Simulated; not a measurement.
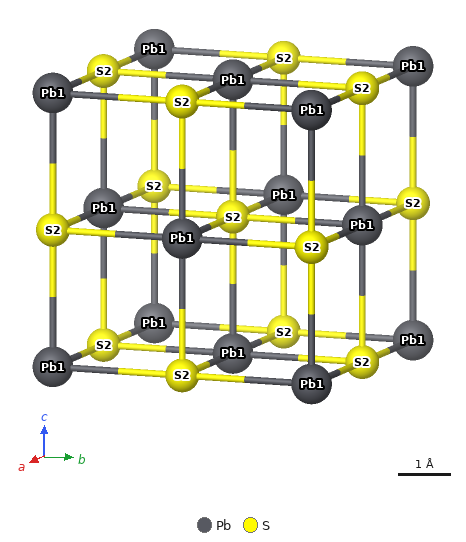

The structure as given in the input (ball-and-stick view of the cell 4 times as large as that of the calculation, set on its symmetry axes, seen slightly off an axis; atoms are numbered from 1 in the order of the input).

# Run report: PbS, geometry relaxation (part 1 of 2)

System: PbS (Fm-3m, 2 atoms in the cell).
Method: DFT, PBE, PAW with the program's default frozen-core files, scalar-relativistic, no spin polarisation.

The structure was built on a prototype by a generator; it need not be a known phase. It belongs to a series of runs on one base structure; here: cell relaxed at zero pressure. Figures and captions count atoms from 1; the log counts them from 0 in places.

## Input
```yaml
crystal:
  lattice:
    - [0.0, 2.6934405028, 2.6934405028]
    - [2.6934405028, 0.0, 2.6934405028]
    - [2.6934405028, 2.6934405028, 0.0]
  atoms:
    - { symbol: Pb, position: [0.0, 0.0, 0.0] }
    - { symbol: S, position: [0.5, 0.5, 0.5] }
kpoints:
  mp_grid: { grid: [13, 13, 13] }
scf:
  occupations: { method: fermi_dirac, width: 0.08 }
hamiltonian:
  xc: pbe
  pseudopotentials: { kind: paw }
output:
  forces: true
  stress: true
  write_density: true
  write_potential: true
  elf: true
  volumetric_format: npy
relax:
  f_tol: 0.005
  max_steps: 40
  cell: {}
```

Machine: 1 thread of Intel Xeon (Sapphire Rapids), 64 GiB of memory available, shared host.

Launch command:
```bash
dft run input.yaml --threads 1 --pin off --max-ram 3584MiB --backend cpu --events-out ev --progress --plain --runs-dir out
```

## Output
```
Engine: dft, x86_64-unknown-linux-gnu
Pseudopotentials: kind: paw
Pseudopotential: Pb, paw, valence charge 14, recommended cutoff 420 eV (normal), Pb.paw
Pseudopotential: S, paw, valence charge 6, recommended cutoff 420 eV (normal), S.paw
Functional definition: PBE
  parameter kappa = 0.804
  parameter beta = 0.06672455060314922
  exchange = pbe_x(kappa = kappa, mu = beta*pi^2/3)
  correlation = pbe_c(beta = beta)
Crystal: 2 atoms, lattice volume = 39.080 Å³
Basis set: ecut = 420 eV, 749 PW (Γ), exchange–correlation on 54×54×54 points (8 copies of the dense FFT grid, shifted against one another)
Bands: 14, of which v1, the nominal top of the filled ones, is band 10 counted from 1 (9 counted from 0)
Symmetry: 48 space group operations
Space group: Fm-3m (ITA 225), of the structure as read, at distance tolerance 3.4e-5 Å
k-points: 84 of 2197
Non-local potential: Pb, projectors of the file, l = 0: 2, l = 1: 2, l = 2: 2, l = 3: 2
Non-local potential: S, projectors of the file, l = 0: 2, l = 1: 2, l = 2: 2
PAW form: soft (Blöchl's): semilocal exchange-correlation on the pseudo side does not see the compensation charge
PAW one-centre angular grid: Pb, 590 points (default); XC on 64 Gauss nodes
PAW one-centre angular grid: S, 110 points (default); XC on 64 Gauss nodes
Initial density: superposition of atomic densities (neutral atoms: chi_scale 0, normalization atom), corrected by the library's trained network
Initial wavefunctions: pseudopotential atomic-orbital guess
Functional: x = pbe(κ = 0.804, μ = 0.2195149727645171), c = pbe(β = 0.06672455060314922)
SCF iter   1: F=—  HF=-12808.343916 eV  |F-HF|=—  |Δ(HF+E_count)|=         —  Δρ=1.21e-3  dr2=3.86e-4  ethr=1.77e-3  ⟨swp⟩=6.5  Hψ=7542  notcnv=0
preconditioner: auto → none  [insulator: Δε(μ)=0.217 eV  Ē_g=16.521 eV  σ=0.080 eV  W_gap=0.58  n_scr=14 (ndim 8)  ℏωp=26.6 eV  f_vac=0.000  D(μ)=0.15/eV (n_scr^D=0)  ε∞_Penn≈3.6]
SCF iter   2: F=—  HF=-12808.341962 eV  |F-HF|=—  |Δ(HF+E_count)|=   1.95e-3  Δρ=6.47e-4  dr2=1.24e-4  ethr=1.93e-6  ⟨swp⟩=2.6  Hψ=2779  notcnv=0
SCF iter   3: F=—  HF=-12808.341936 eV  |F-HF|=—  |Δ(HF+E_count)|=   2.58e-5  Δρ=3.47e-4  dr2=2.47e-5  ethr=6.19e-7  ⟨swp⟩=2.3  Hψ=1778  notcnv=0
SCF iter   4: F=—  HF=-12808.341991 eV  |F-HF|=—  |Δ(HF+E_count)|=   5.48e-5  Δρ=1.69e-4  dr2=1.18e-5  ethr=1.24e-7  ⟨swp⟩=2.0  Hψ=2030  notcnv=0
SCF iter   5: F=—  HF=-12808.341986 eV  |F-HF|=—  |Δ(HF+E_count)|=   4.70e-6  Δρ=7.55e-5  dr2=2.34e-6  ethr=5.88e-8  ⟨swp⟩=2.8  Hψ=2035  notcnv=0
SCF iter   6: F=—  HF=-12808.341985 eV  |F-HF|=—  |Δ(HF+E_count)|=   1.05e-6  Δρ=2.20e-5  dr2=1.97e-7  ethr=1.17e-8  ⟨swp⟩=2.0  Hψ=1643  notcnv=0
SCF iter   7: F=-12808.341985 eV  HF=-12808.341985 eV  |F-HF|=1.04e-9  |Δ(HF+E_count)|=   9.27e-8  Δρ=2.11e-6  dr2=1.35e-9  ethr=5.00e-10  ⟨swp⟩=8.8  Hψ=7062  notcnv=0
SCF 1 converged in 7 iterations: F = -12808.341985 eV  dr2 = 1.35e-9
  greatest PAW one-centre occupation: 0.982 electrons in one spin orbital (limit 2), on the Pb atom at site 0 (counted from 0), in its partial waves of l = 2
relax step   1: F+E_penalty+E_count = -12808.34198474 eV  Δ(F+E_penalty+E_count) = +0.000e0 eV  max|allowed force component| = 2.498e-30 eV/Å  Δτ_max = 0.0000 Å  P = +34.402 GPa  Ω = 39.080 Å³  (7 SCF iters, dr2 threshold 1.00e-7 eV, accepted)
Crystal: 2 atoms, lattice volume = 45.078 Å³
Basis set: ecut = 420 eV, 893 PW (Γ), exchange–correlation on 54×54×54 points (8 copies of the dense FFT grid, shifted against one another)
Initial density: handed on by an earlier stage of this run
Initial wavefunctions: those handed on with the density
iter 1 solved again at ethr=3.61e-5 eV; its pass at ethr=3.10e-3 eV (dr2=7.22e-3 eV) is discarded
SCF iter   1: F=—  HF=-12809.215469 eV  |F-HF|=—  |Δ(HF+E_count)|=         —  Δρ=3.68e-3  dr2=7.30e-3  ethr=3.61e-5  ⟨swp⟩=1.1  Hψ=9470  notcnv=0
preconditioner: auto → none  [insulator: Δε(μ)=0.510 eV  Ē_g=15.957 eV  σ=0.080 eV  W_gap=0.91  n_scr=14 (ndim 8)  ℏωp=24.7 eV  f_vac=0.002  D(μ)=0.02/eV (n_scr^D=0)  ε∞_Penn≈3.4]
SCF iter   2: F=—  HF=-12809.217183 eV  |F-HF|=—  |Δ(HF+E_count)|=   1.71e-3  Δρ=1.84e-3  dr2=1.65e-3  ethr=3.61e-5  ⟨swp⟩=1.0  Hψ=1181  notcnv=0
SCF iter   3: F=—  HF=-12809.218055 eV  |F-HF|=—  |Δ(HF+E_count)|=   8.72e-4  Δρ=2.31e-4  dr2=1.49e-5  ethr=8.24e-6  ⟨swp⟩=2.1  Hψ=1539  notcnv=0
SCF iter   4: F=—  HF=-12809.218091 eV  |F-HF|=—  |Δ(HF+E_count)|=   3.59e-5  Δρ=4.17e-5  dr2=9.03e-7  ethr=7.45e-8  ⟨swp⟩=2.0  Hψ=2005  notcnv=0
iter 5 did not close the SCF: its close was put off for the readings that it lacked (scf_convergence_deferred on its scf_iter line)
SCF iter   5: F=-12809.218091 eV  HF=-12809.218091 eV  |F-HF|=2.33e-8  |Δ(HF+E_count)|=   2.17e-7  Δρ=1.07e-5  dr2=2.18e-8  ethr=4.52e-9  ⟨swp⟩=2.0  Hψ=2002  notcnv=0
SCF iter   6: F=-12809.218091 eV  HF=-12809.218091 eV  |F-HF|=6.11e-10  |Δ(HF+E_count)|=   2.79e-8  Δρ=1.01e-6  dr2=2.29e-10  ethr=1.09e-10  ⟨swp⟩=6.0  Hψ=6649  notcnv=0
SCF 2 converged in 6 iterations: F = -12809.218091 eV  dr2 = 2.29e-10
relax step   2: F+E_penalty+E_count = -12809.21809060 eV  Δ(F+E_penalty+E_count) = -8.761e-1 eV  max|allowed force component| = 7.724e-31 eV/Å  Δτ_max = 0.0000 Å  P = +14.469 GPa  Ω = 45.078 Å³  energy of the carried Pulay correction = -8.775e-4 eV  (6 SCF iters, dr2 threshold 2.00e-7 eV, accepted)
Crystal: 2 atoms, lattice volume = 50.709 Å³
Basis set: ecut = 420 eV, 965 PW (Γ), exchange–correlation on 54×54×54 points (8 copies of the dense FFT grid, shifted against one another)
iter 1 solved again at ethr=2.65e-5 eV; its pass at ethr=3.10e-3 eV (dr2=5.31e-3 eV) is discarded
SCF iter   1: F=—  HF=-12809.524697 eV  |F-HF|=—  |Δ(HF+E_count)|=         —  Δρ=2.56e-3  dr2=4.59e-3  ethr=2.65e-5  ⟨swp⟩=2.7  Hψ=9387  notcnv=0
preconditioner: auto → none  [insulator: Δε(μ)=0.531 eV  Ē_g=15.539 eV  σ=0.080 eV  W_gap=0.93  n_scr=14 (ndim 8)  ℏωp=23.3 eV  f_vac=0.007  D(μ)=0.01/eV (n_scr^D=0)  ε∞_Penn≈3.3]
SCF iter   2: F=—  HF=-12809.525689 eV  |F-HF|=—  |Δ(HF+E_count)|=   9.92e-4  Δρ=1.32e-3  dr2=1.06e-3  ethr=2.30e-5  ⟨swp⟩=1.9  Hψ=1499  notcnv=0
SCF iter   3: F=—  HF=-12809.526271 eV  |F-HF|=—  |Δ(HF+E_count)|=   5.82e-4  Δρ=2.51e-4  dr2=2.48e-5  ethr=5.32e-6  ⟨swp⟩=2.2  Hψ=1580  notcnv=0
SCF iter   4: F=—  HF=-12809.526306 eV  |F-HF|=—  |Δ(HF+E_count)|=   3.49e-5  Δρ=4.50e-5  dr2=9.09e-7  ethr=1.24e-7  ⟨swp⟩=2.0  Hψ=1972  notcnv=0
iter 5 did not close the SCF: its close was put off for the readings that it lacked (scf_convergence_deferred on its scf_iter line)
SCF iter   5: F=-12809.526307 eV  HF=-12809.526307 eV  |F-HF|=2.21e-8  |Δ(HF+E_count)|=   8.48e-7  Δρ=6.95e-6  dr2=1.56e-8  ethr=4.55e-9  ⟨swp⟩=2.1  Hψ=1613  notcnv=0
SCF iter   6: F=-12809.526307 eV  HF=-12809.526307 eV  |F-HF|=5.97e-10  |Δ(HF+E_count)|=   2.74e-8  Δρ=7.98e-7  dr2=1.68e-10  ethr=7.80e-11  ⟨swp⟩=5.8  Hψ=6578  notcnv=0
SCF 3 converged in 6 iterations: F = -12809.526307 eV  dr2 = 1.68e-10
  greatest PAW one-centre occupation: 0.981 electrons in one spin orbital (limit 2), on the Pb atom at site 0 (counted from 0), in its partial waves of l = 2
relax step   3: F+E_penalty+E_count = -12809.52630705 eV  Δ(F+E_penalty+E_count) = -3.082e-1 eV  max|allowed force component| = 1.348e-30 eV/Å  Δτ_max = 0.0000 Å  P = +4.053 GPa  Ω = 50.709 Å³  energy of the carried Pulay correction = -1.595e-3 eV  (6 SCF iters, dr2 threshold 2.00e-7 eV, accepted)
Crystal: 2 atoms, lattice volume = 53.296 Å³
Basis set: ecut = 420 eV, 1037 PW (Γ), exchange–correlation on 54×54×54 points (8 copies of the dense FFT grid, shifted against one another)
iter 1 solved again at ethr=4.78e-6 eV; its pass at ethr=3.10e-3 eV (dr2=9.55e-4 eV) is discarded
SCF iter   1: F=—  HF=-12809.564190 eV  |F-HF|=—  |Δ(HF+E_count)|=         —  Δρ=1.02e-3  dr2=8.08e-4  ethr=4.78e-6  ⟨swp⟩=2.8  Hψ=9221  notcnv=0
preconditioner: auto → none  [insulator: Δε(μ)=0.640 eV  Ē_g=15.384 eV  σ=0.080 eV  W_gap=0.96  n_scr=14 (ndim 8)  ℏωp=22.7 eV  f_vac=0.003  D(μ)=0.00/eV (n_scr^D=0)  ε∞_Penn≈3.2]
SCF iter   2: F=—  HF=-12809.564294 eV  |F-HF|=—  |Δ(HF+E_count)|=   1.04e-4  Δρ=5.32e-4  dr2=1.77e-4  ethr=4.04e-6  ⟨swp⟩=2.0  Hψ=1810  notcnv=0
SCF iter   3: F=—  HF=-12809.564399 eV  |F-HF|=—  |Δ(HF+E_count)|=   1.06e-4  Δρ=9.91e-5  dr2=4.95e-6  ethr=8.84e-7  ⟨swp⟩=2.2  Hψ=1529  notcnv=0
SCF iter   4: F=—  HF=-12809.564401 eV  |F-HF|=—  |Δ(HF+E_count)|=   1.54e-6  Δρ=2.04e-5  dr2=2.01e-7  ethr=2.47e-8  ⟨swp⟩=2.0  Hψ=1978  notcnv=0
iter 5 did not close the SCF: its close was put off for the readings that it lacked (scf_convergence_deferred on its scf_iter line)
SCF iter   5: F=-12809.564401 eV  HF=-12809.564401 eV  |F-HF|=1.84e-9  |Δ(HF+E_count)|=   1.75e-7  Δρ=1.80e-6  dr2=1.03e-9  ethr=1.01e-9  ⟨swp⟩=2.0  Hψ=1579  notcnv=0
SCF iter   6: F=-12809.564401 eV  HF=-12809.564401 eV  |F-HF|=7.46e-11  |Δ(HF+E_count)|=   2.03e-9  Δρ=2.74e-7  dr2=1.75e-11  ethr=5.14e-12  ⟨swp⟩=4.9  Hψ=5869  notcnv=0
SCF 4 converged in 6 iterations: F = -12809.564401 eV  dr2 = 1.75e-11
relax step   4: F+E_penalty+E_count = -12809.56440105 eV  Δ(F+E_penalty+E_count) = -3.809e-2 eV  max|allowed force component| = 5.752e-31 eV/Å  Δτ_max = 0.0000 Å  P = +0.827 GPa  Ω = 53.296 Å³  energy of the carried Pulay correction = -1.896e-3 eV  (6 SCF iters, dr2 threshold 2.00e-7 eV, accepted)
Crystal: 2 atoms, lattice volume = 54.081 Å³
Basis set: ecut = 420 eV, 1067 PW (Γ), exchange–correlation on 54×54×54 points (8 copies of the dense FFT grid, shifted against one another)
iter 1 solved again at ethr=6.20e-7 eV; its pass at ethr=3.10e-3 eV (dr2=1.24e-4 eV) is discarded
SCF iter   1: F=—  HF=-12809.566254 eV  |F-HF|=—  |Δ(HF+E_count)|=         —  Δρ=2.93e-4  dr2=6.91e-5  ethr=6.20e-7  ⟨swp⟩=3.2  Hψ=8463  notcnv=0
preconditioner: auto → none  [insulator: Δε(μ)=0.673 eV  Ē_g=15.344 eV  σ=0.080 eV  W_gap=0.97  n_scr=14 (ndim 8)  ℏωp=22.6 eV  f_vac=0.002  D(μ)=0.00/eV (n_scr^D=0)  ε∞_Penn≈3.2]
SCF iter   2: F=—  HF=-12809.566274 eV  |F-HF|=—  |Δ(HF+E_count)|=   2.01e-5  Δρ=1.55e-4  dr2=1.46e-5  ethr=3.45e-7  ⟨swp⟩=2.1  Hψ=2015  notcnv=0
SCF iter   3: F=—  HF=-12809.566281 eV  |F-HF|=—  |Δ(HF+E_count)|=   6.74e-6  Δρ=3.13e-5  dr2=5.43e-7  ethr=7.29e-8  ⟨swp⟩=2.2  Hψ=1563  notcnv=0
iter 4 did not close the SCF: its close was put off for the readings that it lacked (scf_convergence_deferred on its scf_iter line)
SCF iter   4: F=-12809.566281 eV  HF=-12809.566281 eV  |F-HF|=1.20e-8  |Δ(HF+E_count)|=   1.62e-7  Δρ=6.16e-6  dr2=1.86e-8  ethr=2.72e-9  ⟨swp⟩=2.0  Hψ=1979  notcnv=0
iter 5 did not close the SCF: its close was put off for the readings that it lacked (scf_convergence_deferred on its scf_iter line)
SCF iter   5: F=-12809.566281 eV  HF=-12809.566281 eV  |F-HF|=9.28e-11  |Δ(HF+E_count)|=   1.72e-8  Δρ=4.98e-7  dr2=1.26e-10  ethr=9.29e-11  ⟨swp⟩=2.0  Hψ=1579  notcnv=0
SCF iter   6: F=-12809.566281 eV  HF=-12809.566281 eV  |F-HF|=1.09e-11  |Δ(HF+E_count)|=  1.33e-10  Δρ=7.60e-8  dr2=1.74e-12  ethr=1.00e-12  ⟨swp⟩=4.4  Hψ=5616  notcnv=0
SCF 5 converged in 6 iterations: F = -12809.566281 eV  dr2 = 1.74e-12
relax step   5: F+E_penalty+E_count = -12809.56628109 eV  Δ(F+E_penalty+E_count) = -1.880e-3 eV  max|allowed force component| = 1.496e-30 eV/Å  Δτ_max = 0.0000 Å  P = -0.015 GPa  Ω = 54.081 Å³  energy of the carried Pulay correction = -1.985e-3 eV  (6 SCF iters, dr2 threshold 2.00e-7 eV, accepted)
Basis set: ecut = 420 eV, 1067 PW (Γ), exchange–correlation on 60×60×60 points (8 copies of the dense FFT grid, shifted against one another)
Initial wavefunctions: pseudopotential atomic-orbital guess (no wavefunctions were taken with the density)
iter 1 solved again at ethr=5.16e-7 eV; its pass at ethr=3.10e-3 eV (dr2=1.03e-4 eV) is discarded
SCF iter   1: F=—  HF=-12809.571001 eV  |F-HF|=—  |Δ(HF+E_count)|=         —  Δρ=2.49e-4  dr2=4.73e-6  ethr=5.16e-7  ⟨swp⟩=3.0  Hψ=9786  notcnv=0
preconditioner: auto → none  [insulator: Δε(μ)=0.672 eV  Ē_g=15.345 eV  σ=0.080 eV  W_gap=0.97  n_scr=14 (ndim 8)  ℏωp=22.6 eV  f_vac=0.001  D(μ)=0.00/eV (n_scr^D=0)  ε∞_Penn≈3.2]
SCF iter   2: F=—  HF=-12809.571031 eV  |F-HF|=—  |Δ(HF+E_count)|=   3.06e-5  Δρ=1.23e-4  dr2=9.27e-7  ethr=2.36e-8  ⟨swp⟩=3.0  Hψ=2020  notcnv=0
SCF iter   3: F=—  HF=-12809.571043 eV  |F-HF|=—  |Δ(HF+E_count)|=   1.15e-5  Δρ=1.77e-5  dr2=3.71e-8  ethr=4.64e-9  ⟨swp⟩=2.0  Hψ=1596  notcnv=0
SCF iter   4: F=—  HF=-12809.571043 eV  |F-HF|=—  |Δ(HF+E_count)|=   2.15e-7  Δρ=1.84e-6  dr2=8.82e-10  ethr=1.85e-10  ⟨swp⟩=2.0  Hψ=2016  notcnv=0
iter 5 did not close the SCF: its close was put off for the readings that it lacked (scf_convergence_deferred on its scf_iter line)
SCF iter   5: F=-12809.571043 eV  HF=-12809.571043 eV  |F-HF|=3.27e-11  |Δ(HF+E_count)|=  8.84e-10  Δρ=2.69e-7  dr2=1.58e-11  ethr=4.41e-12  ⟨swp⟩=2.9  Hψ=2091  notcnv=0
SCF iter   6: F=-12809.571043 eV  HF=-12809.571043 eV  |F-HF|=1.82e-12  |Δ(HF+E_count)|=  4.00e-11  Δρ=3.15e-8  dr2=2.57e-13  ethr=1.00e-12  ⟨swp⟩=4.8  Hψ=5086  notcnv=0
SCF 6 converged in 6 iterations: F = -12809.571043 eV  dr2 = 2.57e-13
relax step   6: F+E_penalty+E_count = -12809.57104293 eV  Δ(F+E_penalty+E_count) = -4.762e-3 eV  max|allowed force component| = 2.169e-30 eV/Å  Δτ_max = 0.0000 Å  P = +0.156 GPa  Ω = 54.081 Å³  stress off target by 1.56e-1 GPa  SCF on the basis re-selected at this cell (its energy is not comparable with the rows above)  (6 SCF iters)
basis re-selected at this cell: Δ(F+E_penalty+E_count) = -4.762e-3 eV, ΔP = +0.171 GPa vs the last step (what re-selecting the basis moved, of the pressure what is left beyond the Pulay correction that the steps carried, after the strain that the cell walked since its last selection, with what the two solves' SCF thresholds leave and, on support functions, any second-order correction that the steps lacked; it is no measure of the basis error at this ecutwfc). The dense FFT grid was sized anew with the basis: this SCF ran on 30×30×30 points, the steps before it on 27×27×27, so part of this shift can come from that change (see relax.cell in the input reference). This SCF's stress stands 1.56e-1 GPa from its target on what of the cell is left free (relax.cell.stress_tol is 5.00e-2 GPa) and its largest allowed force component is 2.17e-30 eV/Å (relax.f_tol is 5.00e-3 eV/Å): not within both, so this SCF does not close the relaxation
Crystal: 2 atoms, lattice volume = 54.229 Å³
iter 1 solved again at ethr=4.82e-8 eV; its pass at ethr=3.10e-3 eV (dr2=9.64e-6 eV) is discarded
SCF iter   1: F=—  HF=-12809.571109 eV  |F-HF|=—  |Δ(HF+E_count)|=         —  Δρ=5.32e-5  dr2=2.29e-6  ethr=4.82e-8  ⟨swp⟩=2.8  Hψ=7985  notcnv=0
preconditioner: auto → none  [insulator: Δε(μ)=0.678 eV  Ē_g=15.336 eV  σ=0.080 eV  W_gap=0.97  n_scr=14 (ndim 8)  ℏωp=22.6 eV  f_vac=0.001  D(μ)=0.00/eV (n_scr^D=0)  ε∞_Penn≈3.2]
SCF iter   2: F=—  HF=-12809.571105 eV  |F-HF|=—  |Δ(HF+E_count)|=   4.29e-6  Δρ=2.76e-5  dr2=5.13e-7  ethr=1.14e-8  ⟨swp⟩=1.7  Hψ=1418  notcnv=0
iter 3 did not close the SCF: its close was put off for the readings that it lacked (scf_convergence_deferred on its scf_iter line)
SCF iter   3: F=-12809.571105 eV  HF=-12809.571105 eV  |F-HF|=5.71e-10  |Δ(HF+E_count)|=   1.93e-7  Δρ=4.88e-6  dr2=1.04e-8  ethr=2.56e-9  ⟨swp⟩=2.1  Hψ=1539  notcnv=0
iter 4 did not close the SCF: its close was put off for the readings that it lacked (scf_convergence_deferred on its scf_iter line)
SCF iter   4: F=-12809.571105 eV  HF=-12809.571105 eV  |F-HF|=2.18e-10  |Δ(HF+E_count)|=   1.41e-9  Δρ=1.04e-6  dr2=6.65e-10  ethr=5.18e-11  ⟨swp⟩=2.0  Hψ=1982  notcnv=0
iter 5 did not close the SCF: its close was put off for the readings that it lacked (scf_convergence_deferred on its scf_iter line)
SCF iter   5: F=-12809.571105 eV  HF=-12809.571105 eV  |F-HF|=3.64e-12  |Δ(HF+E_count)|=  4.57e-10  Δρ=1.35e-7  dr2=8.36e-12  ethr=3.32e-12  ⟨swp⟩=2.6  Hψ=1852  notcnv=0
SCF iter   6: F=-12809.571105 eV  HF=-12809.571105 eV  |F-HF|=3.64e-12  |Δ(HF+E_count)|=  1.09e-11  Δρ=1.36e-8  dr2=4.73e-14  ethr=1.00e-12  ⟨swp⟩=4.8  Hψ=4937  notcnv=0
SCF 7 converged in 6 iterations: F = -12809.571105 eV  dr2 = 4.73e-14
relax step   7: F+E_penalty+E_count = -12809.57110514 eV  Δ(F+E_penalty+E_count) = -6.221e-5 eV  max|allowed force component| = 1.775e-30 eV/Å  Δτ_max = 0.0000 Å  P = +0.011 GPa  Ω = 54.229 Å³  energy of the carried Pulay correction = -1.416e-5 eV  (6 SCF iters, accepted)
iter 1 solved again at ethr=4.34e-7 eV; its pass at ethr=3.10e-3 eV (dr2=8.69e-5 eV) is discarded
```

Run time: the run behind this (2 atoms in its input) took 16 s (wall time) on one thread of Intel Xeon Platinum 8488C (Sapphire Rapids). The machine was shared, and the program was a development build.
